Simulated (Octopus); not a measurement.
**A workflow on BCl2 (SMILES Cl[B]Cl)**

Wanted: energy and gradient (UPBE), then energy and gradient (UPBE), then energy and gradient (UPBE), then energy and gradient (UPBE) of BCl2. The setting varied is the stencil order. 

Program for the calculation: Octopus 16.4.

2 further runs of the same task are left out: 2 set aside as unsound or not needed.

## Step 1: The molecule

The species is BCl2 (3 atoms), meant as a doublet with charge 0. As SMILES, `Cl[B]Cl`. Geometry: relaxed at PBE0-D4/def2-TZVP.

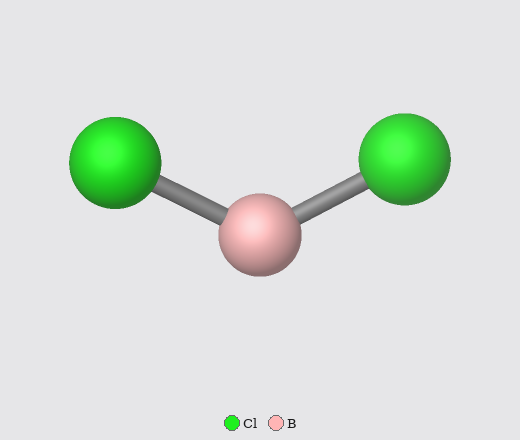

Viewed from a chosen angle; chlorine green, boron pink.

## Step 2: Energy and gradient at UPBE (scalar, in the pseudopotentials, pseudodojo_pbe potentials, box margin 4 angstrom, extra states 0, grid spacing 0.170025 angstrom, mix field default) (run 3)

geometry.xyz

```xyz
3

Cl     0.375133    -1.504000     0.034400
B     -0.460267    -0.028700    -0.252500
Cl     0.085133     1.532700     0.218100
```

Launch:

```
$ OMP_NUM_THREADS=1 octopus > gs.log
```

The program printed:

```text
Version                : 16.4
[... 142 lines left out ...]
Converged eigenvectors: 0
#  State  Spin  Eigenvalue [eV]  Occupation    Error
[... 16 lines left out ...]
Converged eigenvectors: 0
#  State  Spin  Eigenvalue [eV]  Occupation    Error
[... 65 lines left out ...]
Converged eigenvectors: 0
#  State  Spin  Eigenvalue [eV]  Occupation    Error
[... 16 lines left out ...]
Converged eigenvectors: 0
#  State  Spin  Eigenvalue [eV]  Occupation    Error
[... 13 lines left out ...]
Info: SCF converged in   20 iterations
** Warning:
**   Some of the states are not fully converged!
[... 1 line left out ...]
Octopus emitted 1 warning.
```

Wall time 19 s (1 thread of Arm Neoverse V1, shared host); peak memory 0.11 GiB.

## Step 3: Energy and forces at UPBE (scalar, in the pseudopotentials, pseudodojo_pbe potentials, box margin 4 angstrom, extra states 0, grid spacing 0.17 angstrom, mix field default) (run 4)

geometry.xyz is that of step 2.

Launch:

```
$ OMP_NUM_THREADS=1 octopus > gs.log
```

The program printed:

```text
Version                : 16.4
[... 142 lines left out ...]
Converged eigenvectors: 0
#  State  Spin  Eigenvalue [eV]  Occupation    Error
[... 16 lines left out ...]
Converged eigenvectors: 0
#  State  Spin  Eigenvalue [eV]  Occupation    Error
[... 65 lines left out ...]
Converged eigenvectors: 0
#  State  Spin  Eigenvalue [eV]  Occupation    Error
[... 16 lines left out ...]
Converged eigenvectors: 0
#  State  Spin  Eigenvalue [eV]  Occupation    Error
[... 13 lines left out ...]
Info: SCF converged in   20 iterations
** Warning:
**   Some of the states are not fully converged!
[... 1 line left out ...]
Octopus emitted 1 warning.
```

Run time: 19 s. Hardware: 1 thread of Arm Neoverse V1, shared host; peak memory 0.12 GiB.

Run 5 isn't shown in full; the table further down has it.

## Step 4: Energy and gradient at UPBE (scalar, in the pseudopotentials, pseudodojo_pbe potentials, box margin 4 angstrom, extra states 0, grid spacing 0.17 angstrom, mix field default) (run 6)

geometry.xyz is that of step 3.

Launch:

```
$ OMP_NUM_THREADS=1 octopus > gs.log
```

The program printed:

```text
Version                : 16.4
[... 106 lines left out ...]
** Warning:
[... 40 lines left out ...]
Converged eigenvectors: 0
#  State  Spin  Eigenvalue [eV]  Occupation    Error
[... 16 lines left out ...]
Converged eigenvectors: 0
#  State  Spin  Eigenvalue [eV]  Occupation    Error
[... 59 lines left out ...]
Converged eigenvectors: 0
#  State  Spin  Eigenvalue [eV]  Occupation    Error
[... 16 lines left out ...]
Converged eigenvectors: 0
#  State  Spin  Eigenvalue [eV]  Occupation    Error
[... 13 lines left out ...]
Info: SCF converged in   18 iterations
** Warning:
**   Some of the states are not fully converged!
[... 1 line left out ...]
Octopus emitted 2 warnings.
```

It took 25 s on 1 thread of Arm Neoverse V1, shared host; peak memory 0.13 GiB.

## Step 5: All runs side by side

| run | level | stencil order | grid spacing | energy (Eh) | dipole moment (D) | HOMO energy (eV) | largest force (eV/Å) | wall time |
| --- | --- | --- | --- | --- | --- | --- | --- | --- |
| 3 | UPBE (scalar, in the pseudopotentials, pseudodojo_pbe potentials, box margin 4 angstrom, extra states 0, grid spacing 0.170025 angstrom, mix field default) | 3 | 0.170025 | -35.748493 | 0.32 | -5.16 | 0.245 | 19 s |
| 4 | UPBE (scalar, in the pseudopotentials, pseudodojo_pbe potentials, box margin 4 angstrom, extra states 0, grid spacing 0.17 angstrom, mix field default) | 4 | 0.17 | -35.746537 | 0.32 | -5.16 | 0.228 | 19 s |
| 5 | UPBE (scalar, in the pseudopotentials, pseudodojo_pbe potentials, box margin 4 angstrom, extra states 0, grid spacing 0.17 angstrom, mix field default) | 6 | 0.17 | -35.745793 | 0.32 | -5.16 | 0.220 | 21 s |
| 6 | UPBE (scalar, in the pseudopotentials, pseudodojo_pbe potentials, box margin 4 angstrom, extra states 0, grid spacing 0.17 angstrom, mix field default) | 8 | 0.17 | -35.745596 | 0.32 | -5.16 | 0.218 | 25 s |

Convergence of the total energy of doublet BCl2 with the stencil order, against the last point:

| stencil order | from the last (mEh) | wall time |
| --- | --- | --- |
| 3 | -2.897 | 19 s |
| 4 | -0.941 | 19 s |
| 6 | -0.197 | 21 s |
| 8 | +0.000 | 25 s |

Convergence of the largest force on an atom of doublet BCl2 with the stencil order, against the last point:

| stencil order | from the last (eV/Å) | wall time |
| --- | --- | --- |
| 3 | +0.02773 | 19 s |
| 4 | +0.00985 | 19 s |
| 6 | +0.00212 | 21 s |
| 8 | +0.00000 | 25 s |

## Step 6: Summary of results

```
                                       quantity         value
                      run 6, UPBE: total energy  -35.74560 Eh
                     run 6, UPBE: dipole moment        0.32 D
run 6, UPBE: HOMO energy (highest over α and β)      -5.16 eV
          run 6, UPBE: largest force on an atom    0.218 eV/Å
```

For the total energy of doublet BCl2 to stay within 2 mEh of the last point, 4 is the first point of the series from which all later ones do (19 s against 25 s). For the total energy of doublet BCl2 to stay within 0.5 mEh of the last point, 6 is the first point of the series from which all later ones do (21 s against 25 s). For the largest force on an atom of doublet BCl2 to stay within 0.01 eV/Å of the last point, 4 is the first point of the series from which all later ones do (19 s against 25 s). Over the runs the total energy spans 0.079 eV. All runs together took 83 s, the longest 25 s.
